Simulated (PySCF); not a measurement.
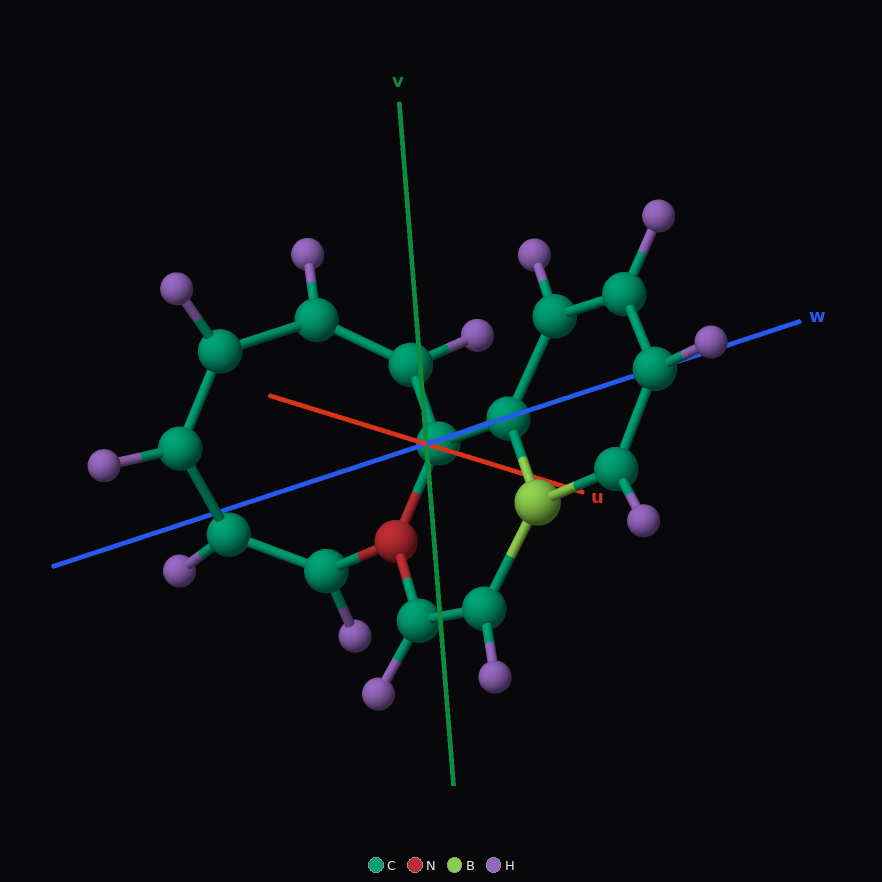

The lines u, v and w are the principal axes of the static dipole polarisability. The geometry was computed by an optimisation with GFN2-xTB. No frequency run is at hand to confirm it as a minimum. Method: ωB97X-D/6-31G* (PySCF 2.14.0).

Along which axis is the molecule most polarisable, and along which least?

Answer. Most along w, least along u.

Give the three principal values.

Answer. u 87.8, v 166.2, w 229.8 bohr³; mean 161.3, anisotropy 123.2 bohr³.

The geometry is semi-empirical. Around B such bond lengths and angles can be off by a tenth of an ångström or more and by several degrees, and values that hang on the shape move with them.

Run time: the TDDFT wB97X-D/6-31G* run behind this (28 atoms in its input) took 1.7 min (wall time) on one thread of Arm Neoverse N1, with a peak memory of 0.65 GiB. The host was shared, so the time is rough.
